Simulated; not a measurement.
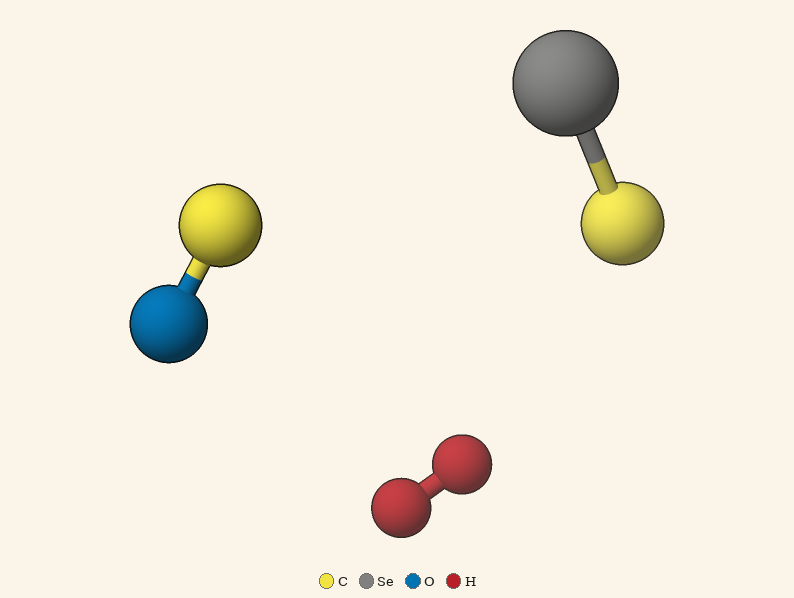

(Drawn from a calculation with the program.)

The picture shows a molecular structure as a ball-and-stick model. Every bond is drawn as one stick, whatever its order.

**Give the formula.**

C2H2OSe, 6 atoms: 2 carbon, 2 hydrogen, 1 oxygen and 1 selenium. Judged by distances it falls into 3 fragments: CSe, CO, H2.

**Count the bonded pairs by element.**

1 H–H, 1 C–Se, 1 C–O. Sticks follow a distance rule.

**How many atoms are distinct by symmetry?**

6: 1 C, 1 C, 1 Se, 1 O, 1 H, 1 H.

**Give the symmetry (Schoenflies symbol).**

Cs.

The PBE0-D4/def2-TZVP run behind this (6 atoms in its input) took 31 s of wall time on 2 threads of Intel Xeon 6975P-C. The host was shared, so the time is rough. The program was a development build.
